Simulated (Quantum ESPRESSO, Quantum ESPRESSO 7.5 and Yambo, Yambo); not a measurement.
# Excitons of WS2 (2H monolayer): kernels and approximations

Aim: follow the lowest exciton of WS2 (2H monolayer) as the mesh is refined.

Program: Quantum ESPRESSO 7.5 and Yambo 5.3.0. Level of theory: PBE and many-body steps on it, plane waves. Results are calculated unless marked as measured.

## 1. The starting structure

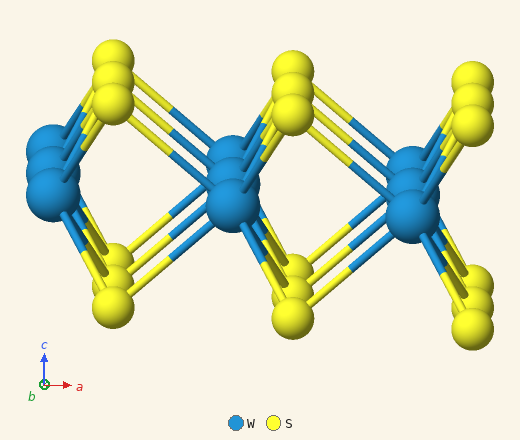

Start, viewed nearly edge on; tungsten blue, sulfur yellow. 3×3×1 cells are drawn.

The cell holds 3 atoms: 1 W and 2 S. Its edges and angles: a = 3.187 Å, b = 3.187 Å, c = 16.000 Å, α = 90.0°, β = 90.0°, γ = 120.0°. Vacuum lies along c.

The structure was relaxed with PBE. The runs that relaxed it are not among those shown. Spin-orbit coupling is left out unless a step names it.

## 2. Empty states on the mesh, 6×6×1 mesh, 79 bands

This step: Quantum ESPRESSO 7.5; DFT, PBE, plane waves, norm-conserving pseudopotentials.

The sums over transitions need many empty states on a uniform mesh; this step solves for them.

Contents of pw.in:

```
&control
  calculation = 'nscf'
  prefix = 'x'
  outdir = 'o'
  pseudo_dir = 'pseudo'
/
&system
  ibrav = 0
  nat = 3
  ntyp = 2
  ecutwfc = 62.0
  nbnd = 79
  force_symmorphic = .true.
/
&electrons
  conv_thr = 1e-9
  electron_maxstep = 80
  diago_full_acc = .true.
  diago_thr_init = 5e-6
/
ATOMIC_SPECIES
  W 183.84 W.upf
  S 32.06 S.upf
CELL_PARAMETERS angstrom
  3.1869316859 0.0000000000 0.0000000000
  -1.5934658430 2.7599638001 0.0000000000
  0.0000000000 0.0000000000 16.0000000000
ATOMIC_POSITIONS crystal
  W 0.3333333333 0.6666666667 0.5000000000
  S 0.6666666667 0.3333333333 0.5982131477
  S 0.6666666667 0.3333333333 0.4017868523
K_POINTS automatic
  6 6 1 0 0 0
```

Command:

```console
> OMP_NUM_THREADS=1 mpirun -n 8 pw.x -nk 4 -in pw.in > pw.out
```

Log:

```text
Program PWSCF v.7.5 starts

     This program is part of the open-source Quantum ESPRESSO suite
     for quantum simulation of materials; please cite
         "P. Giannozzi et al., J. Phys.:Condens. Matter 21 395502 (2009);
         "P. Giannozzi et al., J. Phys.:Condens. Matter 29 465901 (2017);
         "P. Giannozzi et al., J. Chem. Phys. 152 154105 (2020);
     in publications or presentations arising from this work. More details at

     Atomic positions and unit cell read from directory:
     o/x.save/

     Message from routine setup:
[...]
26.1369  26.8727  26.9562  27.3946  27.6444  28.2501  28.9000  29.1070
    29.1360  29.5863  30.2448  30.9120  31.0944  31.1392  32.2435  32.4466
    32.4602  33.7400  33.8348  34.3653  34.4178  34.4609  34.8929

          k = 0.0000-0.5774 0.0000 (  7782 PWs)   bands (ev):

     [... further k-points ...]

     highest occupied, lowest unoccupied level (ev):     0.6479    2.4592

     XML data file, pseudopotentials, collected wavefunctions

=------------------------------------------------------------------------------=
   JOB DONE.
=------------------------------------------------------------------------------=
```

Elapsed: 6.5 s, on 8 MPI ranks of Arm Neoverse V1, shared host; peak memory 0.61 GiB; 51 s of CPU time.

This step gave:

| Property | Result |
| --- | --- |
| gap | 1.811 eV |
| k of the valence top | 0.3333, 0.3333, 0 |
| k of the conduction bottom | 0.3333, 0.3333, 0 |
| least direct gap | 1.811 eV |
| k points computed | 7 |
| lowest point of the top converged band, above the valence top | 32.10 eV |

On this mesh the gap is 1.811 eV.

The density comes from a self-consistent run that is not shown.

## 3. Conversion and set-up

This step: Yambo 5.3.0; conversion and set-up on PBE, plane waves, norm-conserving pseudopotentials.

The states are converted to the many-body program's format and the q mesh is built.

Command:

```console
> (cd o/x.save; p2y > p2y.log; mv SAVE ../..); yambo > setup.log
```

Log:

```text
 Yambo, version 5.3.0

 [02] CORE Variables Setup
 =========================

  [02.01] Unit cells
  ==================

  Cell kind             :  HCP
  Atoms in the cell     :  W  S
  number of W  atoms    :  1
  number of S  atoms    :  2

  List of atomic masses
  Mass of W     :  183.8400
  Mass of S     :  32.06000

  List of atomic coordinates    : [cc]
  W1       : -0.36411E-09   3.4771       15.118      order 1
  S1       :   3.01121   1.73853  18.08734  order 2
  S2       :   3.01121   1.73853  12.14827  order 3

[...]
BZ  Q-points                                      :   36

 K/Q-points units:
 rlu = crystal or reduced units; cc = cartesian coordinates; iku = interal k-units

 Q [1]          [rlu]:  0.000000  0.000000  0.000000
 Q [2]          [rlu]:  0.66288E-17  0.16667       0.0000
 Q [3]          [rlu]:  0.13258E-16  0.33333       0.0000
 Q [4]          [rlu]: -0.19887E-16 -0.50000       0.0000
 Q [5]          [rlu]:  0.166667  0.166667  0.000000
 Q [6]          [rlu]:  0.166667  0.333333  0.000000
 Q [7]          [rlu]:  0.333333  0.333333  0.000000

  [03.01] X indexes
  =================

   [03.01.01] Sigma indexes
   ========================

 [06] Game Over & Game summary
```

## 4. Screening and self-energy, 6×6×1 mesh, 79 bands, screening to 108.8 eV

Now the one-shot GW correction: screening in the RPA, then the self-energy of the levels asked for.

This step: G0W0 on PBE, plane waves, norm-conserving pseudopotentials.

Contents of gw1.in:

```
HF_and_locXC
gw0
dyson
ppa
em1d
rim_cut
rim_w
RandQpts= 3000000
RandGvec= 100 RL
CUTGeo= "slab z"
RandGvecW= 9 RL
EXXRLvcs= 62 Ry
VXCRLvcs= 248 Ry
Chimod= "HARTREE"
% BndsRnXp
 1 | 79 |
%
NGsBlkXp= 8 Ry
% LongDrXp
 1 | 1 | 0 |
%
% GbndRnge
 1 | 79 |
%
DysSolver= "n"
ExtendOut
PPAPntXp= 27.21138 eV
% QPkrange
 7 | 7 | 12 | 15 |
 1 | 1 | 12 | 15 |
%
```

Command:

```console
> OMP_NUM_THREADS=2 mpirun -n 4 yambo -F gw1.in -J gw1 -C gw1 > gw1.log
```

Log:

```text
 Yambo, version 5.3.0

 [02] CORE Variables Setup
 =========================

  [... cell, symmetries and grids as in the set-up ...]

  [02.05] Energies & Occupations
  ==============================

  [X] === General ===
  [X] Electronic Temperature                        :  0.000000  0.000000 [eV K]
  [X] Bosonic    Temperature                        :  0.000000  0.000000 [eV K]
  [X] Finite Temperature mode                       : no
  [X] El. density                                   :  0.18475E+24 [cm-3]
[...]
QP @ state[ 1 ] b range                          :  12  15
  QP @ state[ 2 ] K range                          :   7   7
  QP @ state[ 2 ] b range                          :  12  15
  GF energies kind                                 : Perdew, Burke & Ernzerhof(X)+Perdew, Burke & Ernzerhof(C)
  GF WF`s kind                                     : Perdew, Burke & Ernzerhof(X)+Perdew, Burke & Ernzerhof(C)
  Xs energies kind                                 : Perdew, Burke & Ernzerhof(X)+Perdew, Burke & Ernzerhof(C)
  Xs WF`s kind                                     : Perdew, Burke & Ernzerhof(X)+Perdew, Burke & Ernzerhof(C)

 [14] Game Over & Game summary
```

This step gave:

- G0W0 gap on the points computed: 2.857 eV
- starting gap on the mesh: 1.811 eV
- k of the valence top: 0.3333, 0.3333, 0
- k of the conduction bottom: 0.3333, 0.3333, 0
- least direct G0W0 gap on the computed points: 2.857 eV

The gap on the mesh goes from 1.81 eV to 2.86 eV, a correction of +1.05 eV.

The gap opens by 1.045 eV; the next steps shift the empty bands rigidly by 1.045 eV.

## 5. Empty states on the mesh, 6×6×1 mesh, 29 bands

This step: Quantum ESPRESSO 7.5; DFT, PBE, plane waves, norm-conserving pseudopotentials.

Changes to pw.in since step 2:

```diff
@@ -11,3 +11,3 @@
   ecutwfc = 62.0
-  nbnd = 79
+  nbnd = 29
   force_symmorphic = .true.
```

Command:

```console
> OMP_NUM_THREADS=1 mpirun -n 8 pw.x -nk 4 -in pw.in > pw.out
```

Log:

```text
[banner, memory and clock lines left out]
Program PWSCF v.7.5 starts

     Atomic positions and unit cell read from directory:
     o/x.save/

     Message from routine setup:
     using ibrav=0 with symmetry is DISCOURAGED, use correct ibrav instead

     bravais-lattice index     =            0
     lattice parameter (alat)  =       6.0224  a.u.
     unit-cell volume          =     949.7137 (a.u.)^3
     number of atoms/cell      =            3
     number of atomic types    =            2
     number of electrons       =        26.00
[...]
11.0970  11.0970  13.2148  13.3276  13.3276

          k = 0.0000 0.1925 0.0000 (  7875 PWs)   bands (ev):

[...]
11.6769  11.7595  12.2503  13.1979  13.4345

          k = 0.0000 0.3849 0.0000 (  7849 PWs)   bands (ev):

[...]
-3.8279  -2.4095  -1.2667  -0.9644  -0.5400   3.1980   3.2302   4.2637
     5.0843   7.2482   7.8721   7.9008   9.0578   9.0692  10.5274  11.0238
    12.1788  12.2740  12.6270  13.0613  14.6271

          k = 0.0000-0.5774 0.0000 (  7782 PWs)   bands (ev):

     [... further k-points ...]

     highest occupied, lowest unoccupied level (ev):     0.6479    2.4592

     XML data file, pseudopotentials, collected wavefunctions
```

Run time: 2.4 s. Hardware: 8 MPI ranks; peak memory 0.47 GiB.

This step gave:

| Property | Result |
| --- | --- |
| gap | 1.811 eV |
| k of the valence top | 0.3333, 0.3333, 0 |
| k of the conduction bottom | 0.3333, 0.3333, 0 |
| least direct gap | 1.811 eV |
| k points computed | 7 |
| lowest point of the top converged band, above the valence top | 12.30 eV |

On this mesh the gap is 1.811 eV.

## 6. Conversion and set-up

This step: Yambo 5.3.0; conversion and set-up on PBE, plane waves, norm-conserving pseudopotentials.

Command:

```console
> (cd o/x.save; p2y > p2y.log; mv SAVE ../..); yambo > setup.log
```

Log:

```text
 Yambo, version 5.3.0

 [02] CORE Variables Setup
 =========================

  [02.01] Unit cells
  ==================

  Cell kind             :  HCP
  Atoms in the cell     :  W  S
  number of W  atoms    :  1
  number of S  atoms    :  2

  List of atomic masses
  Mass of W     :  183.8400
  Mass of S     :  32.06000

  List of atomic coordinates    : [cc]
  W1       : -0.36411E-09   3.4771       15.118      order 1
  S1       :   3.01121   1.73853  18.08734  order 2
  S2       :   3.01121   1.73853  12.14827  order 3

[...]
BZ  Q-points                                      :   36

 K/Q-points units:
 rlu = crystal or reduced units; cc = cartesian coordinates; iku = interal k-units

 Q [1]          [rlu]:  0.000000  0.000000  0.000000
 Q [2]          [rlu]:  0.66288E-17  0.16667       0.0000
 Q [3]          [rlu]:  0.13258E-16  0.33333       0.0000
 Q [4]          [rlu]: -0.19887E-16 -0.50000       0.0000
 Q [5]          [rlu]:  0.166667  0.166667  0.000000
 Q [6]          [rlu]:  0.166667  0.333333  0.000000
 Q [7]          [rlu]:  0.333333  0.333333  0.000000

  [03.01] X indexes
  =================

   [03.01.01] Sigma indexes
   ========================

 [06] Game Over & Game summary
```

[end of part 1 of 5]

[Paths, hosts, dates, memory and timing lines, banners, echoed tables and standing remarks are left out of the program output.]

[Logs are printed without paths, hosts, clocks, repeated set-up lines and the standing remarks that a program may print on its own settings, such as how far it seeks lower states.]

[Runs of the session that timed out or met a known fault of the program may be left out.]

[Hosts, paths, dates, database ids (printed as entryN), source tags and the programs' standing remarks are cut or masked in the printed files.]
